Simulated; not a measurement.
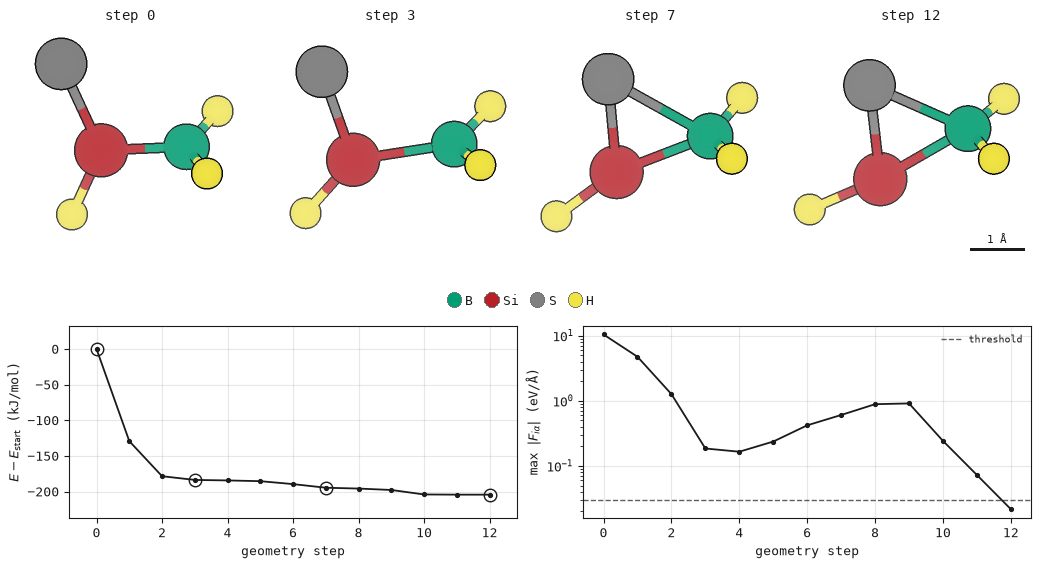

Frames of a relaxation of BSiH₃S, marked on the history of the run. The picture is a ball-and-stick view, seen at a tilt.

All numbers below come from an electronic-structure code, RKS PBE-D4/def2-SVP. (force threshold 0.03 eV/Å; at most 250 steps)

> Describe the path.

The energy falls by 204.3 kJ/mol in 12 geometry steps. The largest force component goes from 10 to 0.022 eV/Å. The largest move after the best rigid fit is that of an H atom, 0.79 Å. Largest moves by element: H 0.79 Å, S 0.69 Å, Si 0.63 Å, B 0.40 Å. Near-neighbour distances that change, for instance: B–S 2.894 → 2.030 Å, B–Si 1.609 → 2.032 Å, S–Si 2.002 → 2.057 Å, H–Si 1.538 → 1.514 Å. Among the angles between lasting bonds that change: B–Si–H 116.7° → 173.1°, B–Si–S 106.1° → 59.5°, S–Si–H 137.2° → 113.6°. From step 0 to 3: an H atom moves most (0.49 Å), energy −183.6 kJ/mol. From step 3 to 7: the S atom moves most (0.53 Å), energy −10.9 kJ/mol. From step 7 to 12: B and Si and H atoms move most (0.17 Å), energy −9.74 kJ/mol.

```
step  E − E(0), kJ/mol  largest force component, eV/Å
   0              0.00                        10.4084
   1           -129.20                         4.7394
   2           -178.37                         1.2646
   3           -183.60                         0.1851
   4           -184.29                         0.1651
   5           -185.35                         0.2365
   6           -189.45                         0.4197
   7           -194.54                         0.6048
   8           -195.70                         0.8860
   9           -197.70                         0.9099
  10           -203.97                         0.2420
  11           -204.24                         0.0725
  12           -204.27                         0.0216
```

Run time: the run behind this (6 atoms in its input) took 11 s on 2 threads of Arm Neoverse V2. The command was `dft run in.yaml --threads 2 --pin off --events-out ev --progress --plain --max-ram 4352MiB`. The host was shared, and the program was a development build.
